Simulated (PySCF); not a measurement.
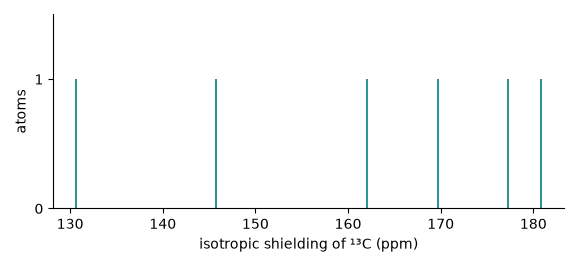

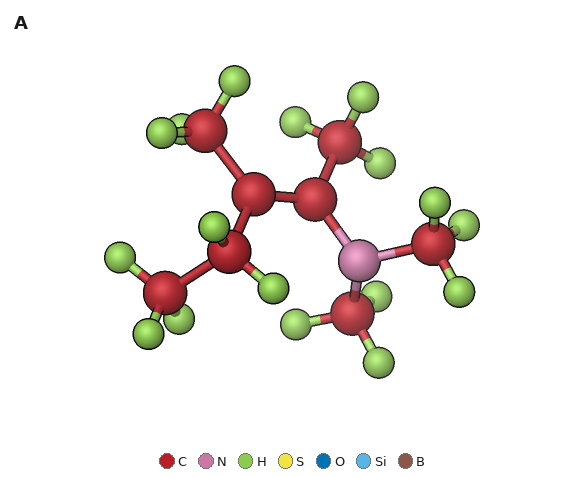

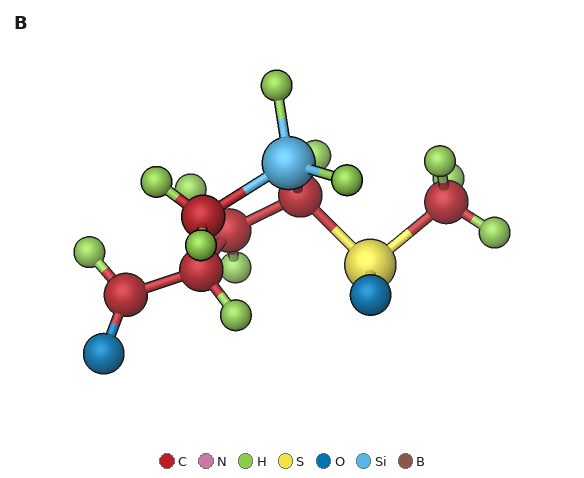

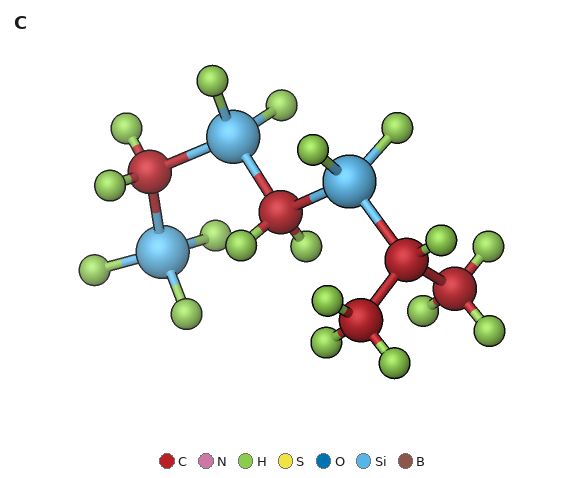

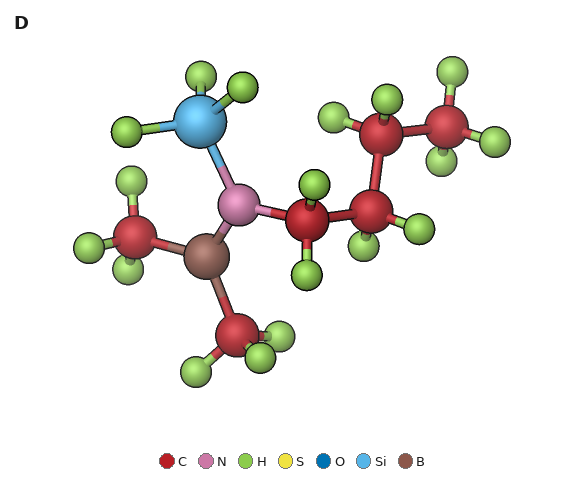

The sticks are computed shieldings of one of the molecules, for one fixed geometry (GFN2-xTB) with near-equal lines merged to their mean. Low shielding means a high chemical shift. Method: GIAO PBE0/pcSseg-1 NMR shielding, non-relativistic, gas phase (PySCF 2.14.0).

Question: Match the spectrum to a structure.

Answer: D, `CCCCN([SiH3])B(C)C`. Its 6 C atoms give lines at 130.7, 145.8, 162.0, 169.8, 177.3, 180.8 ppm.

The geometry is semi-empirical. Around B, Si such bond lengths and angles can be off by a tenth of an ångström or more and by several degrees, and values that hang on the shape move with them.

Run times: 4 timed runs behind this (PBE0/pcSseg-1 NMR shielding; inputs of 22 to 27 atoms) took 68 s to 1.9 min of wall time each, on one thread of various Arm Neoverse processors. The hosts were shared, so the times are rough.
